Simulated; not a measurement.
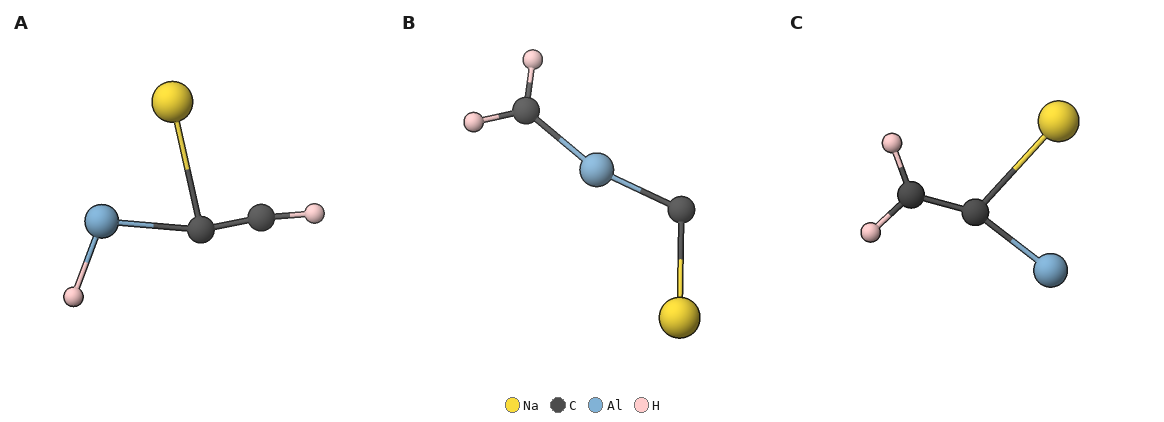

3 stationary structures of one formula. Geometries: PBE-D4/def2-SVP. Electronic energies: PBE-D4/def2-SVP, without zero-point energy. No frequency run is at hand to confirm each as a minimum.

Which structure is the most stable?

C is lowest (Cs); A lies 0.223 eV above it (Cs), B lies 3.900 eV above it (Cs).

Time and hardware: 3 timed runs behind this (inputs of 6 atoms) took 33 to 47 s of wall time each, on 2 threads of Arm Neoverse V1. The hosts were shared, and the program was a development build.
